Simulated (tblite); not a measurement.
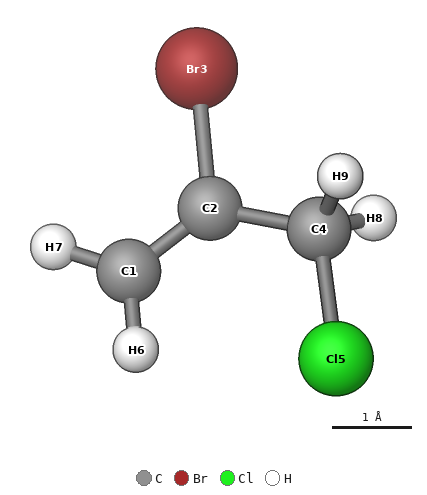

Fig. 1: The starting structure (ball-and-stick view, seen at a tilt; atoms are numbered from 1 in the order of the input). Bond lengths as drawn: Br–C 1.92 Å, C–C 1.32 to 1.49 Å, C–Cl 1.78 Å and C–H 1.08 to 1.09 Å.

Molecular dynamics, with input and output: C3H4BrCl

System: C3H4BrCl (2-bromo-3-chloro-1-propene).
Method: GFN2-xTB Langevin dynamics, gas phase (tblite 0.8.0).

### Log
```
t/fs     T/K   E - E0/eV
     0.0    258.5    -0.0000
   525.0    355.3     0.7437
  1050.0    521.9     0.4762
  1575.0    395.1     0.2348
  2100.0    567.9     0.4148
  2625.0    467.3     0.3026
  3150.0    679.5     0.8172
  3675.0    398.7     0.3049
  4200.0    302.0     0.3488
  4725.0    338.4     0.5746
  5250.0    562.2     0.4060
  5775.0    481.3     0.5232
  6300.0    606.9     0.3841
  6825.0    426.8     0.5152
  7350.0    454.1     0.3093
  7875.0    752.9     0.5556
  8400.0    668.5     0.5220
  8925.0    504.6     0.4902
  9450.0    475.4     0.3929
  9975.0    415.8     0.4709
 10500.0    589.9     0.3000
 11025.0    354.8     0.3062
 11550.0    422.4     0.2718
 12075.0    229.5     0.7869
 12600.0    413.8     0.4275
```

### Trajectory as extended XYZ (Å, eV, eV/Å), 25 frames, from step=0 to step=8400
```
9
Properties=species:S:1:pos:R:3:forces:R:3 step=0 time_fs=0.0 energy=-464.26740 temperature=258.5
C    -0.9396   -1.0324   -0.2107    0.0000  -0.0010  -0.0010
C    -0.4604    0.1840   -0.0505    0.0000  -0.0020   0.0020
Br   -1.6381    1.6974   -0.0556   -0.0020   0.0020   0.0010
C     0.9532    0.6136    0.1542    0.0000   0.0010   0.0000
Cl    2.0916   -0.7534    0.1349    0.0000  -0.0010   0.0020
H    -0.2840   -1.8857   -0.2080    0.0020   0.0000  -0.0010
H    -1.9898   -1.2176   -0.3488   -0.0010   0.0010  -0.0010
H     1.2597    1.3038   -0.6364    0.0000  -0.0010  -0.0030
H     1.0617    1.1143    1.1201    0.0010   0.0010   0.0010
9
Properties=species:S:1:pos:R:3:forces:R:3 step=350 time_fs=525.0 energy=-463.52368 temperature=355.3
C    -1.0006   -0.7360   -1.0395    2.1640   1.6630   1.1860
C    -0.2976    0.2737   -0.4516   -1.5480  -1.1400  -0.3130
Br   -1.2246    1.6637    0.6430    0.3810  -0.5870  -0.7420
C     1.1180    0.5993   -0.6390    1.7660   0.0990   2.1040
Cl    2.2669   -0.7967   -0.9422   -0.7970   0.5590  -0.1090
H    -0.2809   -1.5533   -1.3738   -1.8660   0.9950  -0.0880
H    -2.0791   -0.5591   -1.0511    0.6010  -1.2000  -0.0800
H     1.1660    1.3230   -1.3998    0.2580   0.5340  -1.6910
H     1.6468    1.1747    0.1940   -0.9590  -0.9230  -0.2670
9
Properties=species:S:1:pos:R:3:forces:R:3 step=700 time_fs=1050.0 energy=-463.79121 temperature=521.9
C    -1.7793    0.6356   -1.2028    1.0080  -0.7230  -0.0170
C    -0.5534    1.0535   -0.8777    0.6060   0.8450  -1.1000
Br    0.0586    1.5342    0.8752   -0.3910  -0.4480   0.0200
C     0.4400    1.5037   -1.9002   -0.2940  -1.6010  -1.5080
Cl    1.8434    0.3135   -2.2157   -0.6110   0.2390   0.5270
H    -2.1012    0.4506   -2.2672    0.4090   0.2370   1.6070
H    -2.2689    0.2184   -0.3447   -1.0540   0.1030  -0.2830
H    -0.0576    1.4438   -2.8951    0.3000   0.5930   0.5830
H     0.9700    2.4031   -1.7033    0.0270   0.7560   0.1710
9
Properties=species:S:1:pos:R:3:forces:R:3 step=1050 time_fs=1575.0 energy=-464.03255 temperature=395.1
C    -0.9575    0.3448   -1.5213    0.9060   0.4020   0.1870
C     0.1522    1.0902   -1.5402   -1.0270   0.0290   0.1670
Br    1.1237    1.4477    0.0377    0.2710  -0.1400   0.1540
C     0.5252    1.8766   -2.7434   -2.0690  -0.5800  -0.9930
Cl    1.1143    0.7675   -4.0076    0.3510  -0.2460  -0.2560
H    -1.5736    0.2667   -2.3845   -0.1260  -0.0870  -0.4950
H    -1.2761   -0.2295   -0.6830    0.0380  -0.1020   0.4140
H    -0.4249    2.2789   -3.1773    0.4890  -0.0990   0.2310
H     1.1909    2.6819   -2.6823    1.1660   0.8230   0.5940
9
Properties=species:S:1:pos:R:3:forces:R:3 step=1400 time_fs=2100.0 energy=-463.85257 temperature=567.9
C    -0.3907   -0.9372   -1.4934   -1.2240  -0.6790  -0.3640
C    -0.1057    0.3181   -1.7219   -0.4900   1.2520   0.6530
Br    0.5935    1.5590   -0.2891   -0.0870  -0.9450  -0.3710
C    -0.3175    1.2315   -2.8811    2.4920  -0.2410  -0.3150
Cl   -1.2202    0.5623   -4.1747   -0.7430  -0.7680  -0.9600
H    -0.9829   -1.6205   -2.1429    0.8260   0.9730  -0.0500
H    -0.3007   -1.3910   -0.5388    0.5410  -0.0560   0.6480
H    -0.7865    2.1742   -2.6457    0.0630   0.2440   0.4200
H     0.7599    1.4007   -3.2757   -1.3780   0.2210   0.3380
9
Properties=species:S:1:pos:R:3:forces:R:3 step=1750 time_fs=2625.0 energy=-463.96480 temperature=467.3
C    -1.1414   -0.6700   -1.9719    0.5010   1.5060  -1.6620
C    -0.5709    0.5266   -1.9468    0.0930  -0.5310   0.4650
Br    0.1273    1.0828   -0.2225    0.0150   0.1710  -0.2540
C    -0.3920    1.5877   -2.9978    2.0970   0.0590   1.0930
Cl   -0.9990    1.1712   -4.5894   -0.2290   0.1410   0.1180
H    -1.4958   -1.0116   -2.9145   -0.3450  -0.2350  -0.5340
H    -1.2186   -1.3431   -1.1911   -0.0300  -0.7160   1.3530
H    -0.7450    2.4881   -2.5135   -1.0080   0.5240  -0.5250
H     0.7205    1.8856   -3.0980   -1.0920  -0.9200  -0.0540
9
Properties=species:S:1:pos:R:3:forces:R:3 step=2100 time_fs=3150.0 energy=-463.45015 temperature=679.5
C    -1.0916   -0.4065   -2.0564   -2.0040  -0.2000  -0.2540
C    -0.4339    0.7190   -1.9520    0.2370   0.1160  -1.5280
Br    0.8104    1.0092   -0.6359    0.8170   0.4110   1.0560
C    -0.3205    1.6163   -3.1350   -1.4360  -2.4450  -0.9440
Cl   -1.8748    1.8479   -4.0481    0.6610   0.0250   0.4130
H    -1.7968   -0.4046   -2.9399    0.8130  -0.7790   1.3340
H    -1.1669   -1.0364   -1.1793   -0.1920  -0.3500  -0.6060
H     0.1535    2.4639   -2.9502    0.9590   4.6900   1.5860
H     0.4341    1.2759   -3.8149    0.1460  -1.4690  -1.0580
9
Properties=species:S:1:pos:R:3:forces:R:3 step=2450 time_fs=3675.0 energy=-463.96252 temperature=398.7
C    -0.3651   -0.1211   -2.1840    1.0220  -1.0420   1.4760
C    -0.4488    1.1292   -2.4850   -0.4670   2.4970  -1.3140
Br    0.7919    2.4622   -1.8921   -0.0520  -0.1930  -0.0230
C    -1.4920    1.6456   -3.4274    0.3990   0.6720  -0.7340
Cl   -2.3849    3.0281   -2.7311   -0.3550  -0.1470   0.2750
H    -1.1576   -0.7338   -2.5276   -0.0260  -0.8920   0.0250
H     0.4352   -0.3989   -1.4917   -0.5870  -0.5440  -0.4310
H    -1.1170    2.0892   -4.3599    0.6590  -0.0730   0.2350
H    -2.1328    0.8587   -3.7963   -0.5920  -0.2780   0.4900
9
Properties=species:S:1:pos:R:3:forces:R:3 step=2800 time_fs=4200.0 energy=-463.91863 temperature=302.0
C     0.1284    1.0349   -2.8010    2.2740  -0.5640   0.6070
C    -0.8276    1.8877   -3.0241   -1.2700   0.8040  -0.4590
Br   -0.5358    3.6392   -2.2126   -0.3070  -0.1070  -0.3570
C    -2.1578    1.7761   -3.7561    0.1610   0.6990   0.0910
Cl   -3.4645    1.8086   -2.5208   -0.1440   0.0880   0.1980
H     0.1872   -0.0072   -3.0650   -0.4170   0.0590  -0.2990
H     1.0840    1.3854   -2.3127   -1.2670  -0.4310  -0.3720
H    -2.3080    2.7276   -4.3662    0.1760  -1.3230   0.4400
H    -2.3866    0.8334   -4.3034    0.7950   0.7760   0.1510
9
Properties=species:S:1:pos:R:3:forces:R:3 step=3150 time_fs=4725.0 energy=-463.69281 temperature=338.4
C     0.4338    1.5126   -1.3561   -1.8080  -3.2990  -2.6140
C    -0.6728    2.0717   -1.8374    0.9850   0.6290   2.0240
Br   -1.1593    3.8145   -0.9663    0.1640  -0.6160  -0.6430
C    -1.7234    1.4569   -2.5903   -1.4460  -0.7270   0.0400
Cl   -2.7794    0.3410   -1.5023    0.6250   0.6490  -0.5190
H     0.6477    0.4067   -1.6680   -0.2410   2.1050   0.4160
H     1.0594    1.9175   -0.6774    1.7230   1.2340   1.6660
H    -2.3941    2.1498   -3.0286   -0.9610   1.0270   0.0670
H    -1.4781    0.8599   -3.4306    0.9600  -1.0010  -0.4380
9
Properties=species:S:1:pos:R:3:forces:R:3 step=3500 time_fs=5250.0 energy=-463.86142 temperature=562.2
C    -0.7296    0.6615    0.6657    0.1550  -0.8720  -1.8430
C    -1.1870    1.7056   -0.0202    0.9440  -1.3980  -0.4400
Br   -1.6066    3.1449    1.0012   -0.7270   1.9650   0.7700
C    -1.1806    1.9211   -1.5260   -1.5580   0.0620   0.8220
Cl   -1.6967    0.3603   -2.3425    0.7310   0.7760   0.2060
H    -0.4082   -0.2252    0.1008   -0.1750   0.3960   0.4530
H    -0.6759    0.6178    1.7223   -0.0600   0.0290   0.4830
H    -2.0462    2.6230   -1.7755    1.3690  -0.5230   0.1100
H    -0.1753    2.3186   -1.7645   -0.6810  -0.4360  -0.5600
9
Properties=species:S:1:pos:R:3:forces:R:3 step=3850 time_fs=5775.0 energy=-463.74416 temperature=481.3
C    -1.1618    1.0051    0.9241    0.0290   1.7250  -0.7330
C    -2.2064    1.7762    0.5016    0.8130  -2.5290   0.1630
Br   -2.8057    3.1921    1.5278   -0.2740   0.6320   0.2300
C    -2.9989    1.3095   -0.6897    0.5740   0.5120  -0.7690
Cl   -1.9399    1.8847   -2.0935   -0.3840   0.0040  -0.0180
H    -0.6859    0.2158    0.3203   -0.7700   0.4490   0.4520
H    -0.5072    1.4443    1.6803   -0.3650  -0.4920  -0.0140
H    -2.8301    0.2173   -0.7479   -0.9470   0.5280  -0.0630
H    -4.0224    1.7497   -0.9319    1.3230  -0.8300   0.7520
9
Properties=species:S:1:pos:R:3:forces:R:3 step=4200 time_fs=6300.0 energy=-463.88334 temperature=606.9
C    -1.3909    1.1882    1.1046   -0.0220  -1.3040   0.6110
C    -2.5584    1.7535    1.2019   -2.2440   0.9650  -0.8920
Br   -2.8949    3.2939    2.3211    0.0890  -0.3560  -0.2320
C    -3.6807    1.4391    0.2155    0.1270  -1.3800   1.1780
Cl   -3.6625    2.6744   -1.0089   -0.1210   0.4450  -0.6700
H    -1.4042    0.2367    0.5577    0.8450   0.7070   0.1980
H    -0.7024    1.4863    1.8580    0.9910  -0.2900  -0.1540
H    -3.4520    0.4208   -0.2296   -0.3690   1.0910   0.2310
H    -4.6907    1.4037    0.6913    0.7030   0.1220  -0.2690
9
Properties=species:S:1:pos:R:3:forces:R:3 step=4550 time_fs=6825.0 energy=-463.75218 temperature=426.8
C    -2.1613    2.6821    1.0458   -0.3310  -0.0850  -1.0600
C    -3.2475    3.4716    1.0478    1.1170  -1.2680   1.6430
Br   -3.0406    4.8834    2.3084   -0.6360   0.6060  -0.0540
C    -4.5726    3.1253    0.4531    0.0800  -0.1790  -0.9300
Cl   -5.2653    4.6574   -0.1173   -0.5650   0.4160  -0.0670
H    -2.2727    1.7943    0.4027    0.6920   0.3720   0.4950
H    -1.1843    2.9659    1.5108   -1.2760  -0.5150  -0.5840
H    -4.3809    2.5680   -0.4853    0.0130  -0.0530   0.4160
H    -5.3556    2.5486    1.0085    0.9070   0.7060   0.1400
9
Properties=species:S:1:pos:R:3:forces:R:3 step=4900 time_fs=7350.0 energy=-463.95813 temperature=454.1
C    -3.6881    2.5934    0.2455    1.1450  -0.3580  -0.1650
C    -4.1128    3.7181    0.8027    0.8120  -0.7500   0.2830
Br   -3.6525    3.8557    2.7008   -0.2420   0.4400  -0.4170
C    -4.8555    4.8368    0.1452    0.8520  -0.5400   0.1840
Cl   -3.9815    5.4093   -1.3463   -0.1240  -0.1950   0.3410
H    -3.8678    2.3580   -0.7877   -0.2070   0.1740  -0.1790
H    -2.9237    1.9159    0.6913   -1.1540   0.5840  -0.0140
H    -5.7898    4.4205   -0.2147   -0.3920   0.5660   0.1740
H    -4.8347    5.6782    0.8340   -0.6910   0.0800  -0.2080
9
Properties=species:S:1:pos:R:3:forces:R:3 step=5250 time_fs=7875.0 energy=-463.71183 temperature=752.9
C    -3.0500    2.5429    0.2545   -2.1310   2.9610  -0.4280
C    -3.9263    3.5042    0.7231    1.8930  -2.3770  -0.0830
Br   -4.8908    3.2913    2.3651    0.1460  -0.0160  -0.0560
C    -3.9874    4.9034    0.2141    0.9180   0.5110   0.5220
Cl   -3.5823    5.0493   -1.5007   -0.3630  -0.0210  -0.5760
H    -2.7926    2.8867   -0.7723    0.6320  -0.9800   0.8840
H    -2.7451    1.6055    0.6899   -0.4330   0.3020  -0.1780
H    -4.9585    5.4004    0.4375    0.7970  -0.2100  -0.1850
H    -3.0674    5.4205    0.6551   -1.4590  -0.1690   0.1010
9
Properties=species:S:1:pos:R:3:forces:R:3 step=5600 time_fs=8400.0 energy=-463.74537 temperature=668.5
C    -3.4800    2.6230    0.8096    0.7660   0.4040  -1.3500
C    -3.9840    3.8126    0.6079   -0.2750   0.2610   1.3430
Br   -4.9304    4.6844    2.0896    0.0030  -0.1880  -0.2780
C    -3.9079    4.6804   -0.5280   -0.9430   1.4630  -1.9240
Cl   -3.3308    3.6806   -1.8993    0.2840   0.3690  -0.2730
H    -2.7855    2.1331    0.1294   -0.5610   0.0850   0.2220
H    -3.7545    2.2212    1.7051   -0.0930  -1.5620   2.0010
H    -5.0142    4.9473   -0.8749    2.1550   0.2080   0.7780
H    -3.1866    5.5650   -0.3494   -1.3340  -1.0410  -0.5180
9
Properties=species:S:1:pos:R:3:forces:R:3 step=5950 time_fs=8925.0 energy=-463.77718 temperature=504.6
C    -4.2623    1.6423    1.2391    0.5260  -2.1960   0.0480
C    -4.8254    2.6707    0.7046   -0.5010   2.2500  -0.1470
Br   -5.0704    4.3094    1.6437    0.1080   0.1140   0.0320
C    -5.1967    2.6573   -0.6966   -0.7880   0.4840  -1.4210
Cl   -3.8152    3.5279   -1.6705   -1.1890  -0.6540   0.6850
H    -4.3344    0.7316    0.6390    0.5760   0.0930   0.5030
H    -3.7668    1.6188    2.1648    0.1140  -0.1320   0.9330
H    -5.1401    1.5755   -0.9451   -0.4360   0.9040  -0.7500
H    -6.1909    3.1918   -0.9369    1.5900  -0.8640   0.1170
9
Properties=species:S:1:pos:R:3:forces:R:3 step=6300 time_fs=9450.0 energy=-463.87445 temperature=475.4
C    -3.6401    1.9023    2.4654   -1.9770   0.8950   1.1960
C    -4.4899    2.3109    1.5020    1.3350  -0.4860   0.8810
Br   -5.8068    3.6455    1.9163    0.2780  -0.2800  -0.2970
C    -4.3505    1.8337    0.1095   -0.7500  -0.5300  -1.7000
Cl   -4.0276    3.2520   -1.0542   -0.1890  -0.6450   0.6520
H    -3.0323    1.0467    2.4441    0.8130  -0.5460  -0.7650
H    -3.7616    2.2177    3.5334   -0.0310   0.1180  -1.1960
H    -3.4764    1.1472   -0.0539   -0.8190   0.6100   0.4260
H    -5.3009    1.3231   -0.3237    1.3390   0.8640   0.8020
9
Properties=species:S:1:pos:R:3:forces:R:3 step=6650 time_fs=9975.0 energy=-463.79651 temperature=415.8
C    -4.3555    2.2739    1.8405   -1.7920  -0.1650   2.0450
C    -4.9943    2.4306    0.7052   -0.2170   0.0510  -0.8130
Br   -6.8888    2.9413    0.6669    0.5780  -0.2800   0.1820
C    -4.4371    2.2770   -0.6979   -1.1510  -0.3000  -0.2860
Cl   -3.7180    3.7083   -1.3711    0.7820   1.5690  -0.0890
H    -3.3376    2.1189    1.9371    1.7060  -0.4080  -0.3940
H    -4.8199    2.2165    2.8847    0.1840   0.5120  -1.7790
H    -3.6619    1.5276   -0.8800   -0.4010  -0.3070   0.6320
H    -5.2901    2.1664   -1.4016    0.3110  -0.6710   0.5030
9
Properties=species:S:1:pos:R:3:forces:R:3 step=7000 time_fs=10500.0 energy=-463.96743 temperature=589.9
C    -4.9964    1.3034    1.8533   -0.0870  -1.5600   0.8150
C    -5.7789    2.0208    1.0872   -1.3790  -0.0660  -0.4940
Br   -7.7179    1.9791    1.2548    0.1860  -0.2460   0.2310
C    -5.4472    2.9179   -0.0563    0.3270   1.2700   1.4690
Cl   -3.8530    3.6429    0.3362    0.0980   0.1260  -0.4350
H    -3.9454    1.3156    1.6702    0.4610   0.1700  -0.0100
H    -5.2845    0.5161    2.6127   -0.0610   1.4190  -0.9670
H    -5.4391    2.4916   -1.0130    0.4710  -1.2330  -1.1870
H    -6.1532    3.7447   -0.1929   -0.0160   0.1190   0.5780
9
Properties=species:S:1:pos:R:3:forces:R:3 step=7350 time_fs=11025.0 energy=-463.96119 temperature=354.8
C    -5.7326    2.2254    2.5216    1.1380   1.6820  -0.2940
C    -6.4656    2.3917    1.4484   -0.1240   1.1000  -0.6980
Br   -7.7708    1.1466    0.9170   -0.2960  -0.3280  -0.1200
C    -6.3606    3.6355    0.5365   -2.0950  -0.4880   0.4080
Cl   -4.7836    3.8480   -0.1385    0.8910   0.2240  -0.0370
H    -5.0386    3.0821    2.6565   -0.2790  -0.9440   0.4460
H    -5.7001    1.3840    3.1557   -0.0800  -0.4370   0.4000
H    -7.0354    3.4343   -0.3088    0.0930   0.1440  -0.0240
H    -6.7629    4.5867    1.0022    0.7520  -0.9520  -0.0810
9
Properties=species:S:1:pos:R:3:forces:R:3 step=7700 time_fs=11550.0 energy=-463.99558 temperature=422.4
C    -6.7419    2.3852    2.2766   -0.2400  -0.4650  -0.7260
C    -6.7704    2.1924    0.9775    0.4200  -1.1200  -0.3240
Br   -6.1344    0.5293    0.2530    0.1060  -0.3620   0.2220
C    -7.2333    3.0310   -0.1295   -0.5790   1.2660   1.2070
Cl   -5.8189    3.5805   -1.0735   -0.2160   0.2040  -0.1110
H    -7.0506    3.2735    2.7267   -0.3940   1.1320   0.4460
H    -6.5383    1.5685    2.9046    0.5600  -0.5900   0.7310
H    -7.9018    2.4454   -0.7455   -0.1150   0.1520  -0.4210
H    -7.7801    3.8717    0.3847    0.4600  -0.2180  -1.0230
9
Properties=species:S:1:pos:R:3:forces:R:3 step=8050 time_fs=12075.0 energy=-463.48050 temperature=229.5
C    -6.7906    0.1778    2.1653    0.4120  -1.1170   0.0320
C    -6.9350    0.0430    0.8372   -0.7390   1.4170   0.3700
Br   -6.2830   -1.2439   -0.3699    0.3110  -0.4020   0.3070
C    -7.7991    1.1260    0.0644    1.9690  -1.1400  -0.7180
Cl   -6.8532    2.7123   -0.1992   -0.7100  -0.9700   0.5700
H    -7.3108    1.0664    2.4129   -0.2010   0.6120   1.0510
H    -6.3240   -0.4129    3.0582   -0.7070   0.8930  -2.3950
H    -7.8672    0.7482   -0.9854   -0.4680   0.3740   0.8150
H    -8.7596    1.2795    0.5402    0.1330   0.3320  -0.0320
9
Properties=species:S:1:pos:R:3:forces:R:3 step=8400 time_fs=12600.0 energy=-463.83992 temperature=413.8
C    -6.4751    0.3664    0.5354    0.3990   2.1650   2.4250
C    -7.1140   -0.3349   -0.3317   -0.5350   0.7340  -2.4120
Br   -7.0020   -2.1741   -0.4657   -0.0030  -1.0830   0.0320
C    -7.7788    0.2651   -1.5693    1.4700  -2.1160  -0.4310
Cl   -7.9234    1.9332   -1.7029   -0.2360   2.1270   0.4030
H    -6.6389    1.4771    0.5945    0.4560  -1.2750  -0.1890
H    -5.9955   -0.1018    1.3809    0.1610   0.1830  -0.0180
H    -7.1383    0.0044   -2.4719   -0.8260  -0.4080   0.8240
H    -8.7429   -0.1927   -1.5750   -0.8860  -0.3270  -0.6350
```

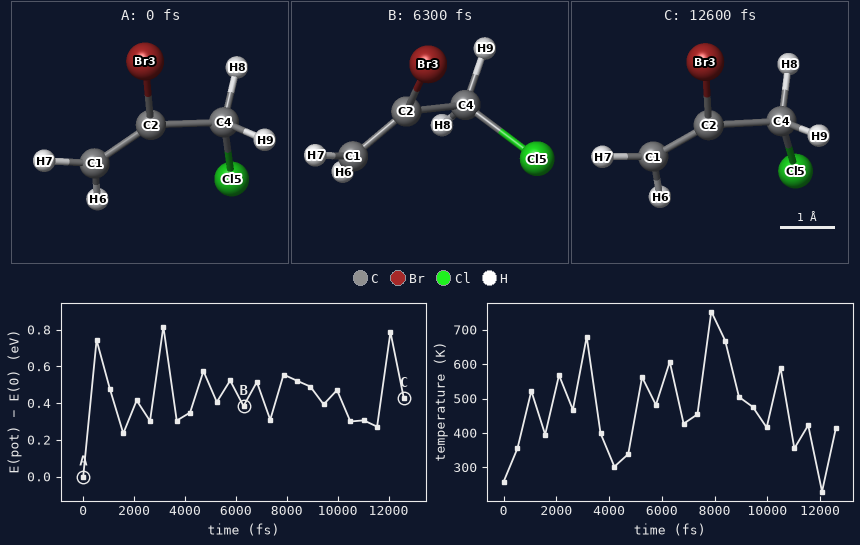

Fig. 2: Frames of the molecular dynamics (ball-and-stick, seen at a tilt) above the curves, on which the letters mark them. The trajectory kept here has 25 frames over 12600 fs. The temperature starts at 258 K, ranges from 230 to 753 K and averages 486 K over the second half. The potential energy ends 0.427 eV above its first value. After an unweighted best fit of the last frame on the first, the root-mean-square displacement is 0.09 Å, and H8 has moved furthest (0.15 Å).

This output came from the following input.

### Input file
```
{"job": {"dt": 1.5, "steps": 8000, "equilibration": 400, "friction": 0.005, "h_mass": 4.0, "temperature": 500, "xc": "GFN2-xTB", "basis": "xTB", "kind": "md"}, "charge": 0, "multiplicity": 1}
C     -0.939645    -1.032420    -0.210674
C     -0.460406     0.183981    -0.050456
Br    -1.638050     1.697423    -0.055591
C      0.953189     0.613621     0.154162
Cl     2.091635    -0.753393     0.134906
H     -0.283989    -1.885731    -0.207994
H     -1.989801    -1.217553    -0.348829
H      1.259652     1.303764    -0.636356
H      1.061661     1.114284     1.120114
```

The first line tells a small driver script what to run in tblite; the rest is the geometry in Å.

Launched with:
```bash
OMP_NUM_THREADS=1 python <driver script> task.json out
```

### Summary

| quantity | value |
| --- | --- |
| outcome | finished |
| mean temperature over the second half | 486 K |
| trajectory | 25 frames kept, 12600 fs |
| hardware | 1 CPU thread, shared host |
| wall time | 41 s |
| peak memory | 0.39 GiB |

Hardware used: one thread of AMD EPYC 7B13. The machine was shared with other jobs.
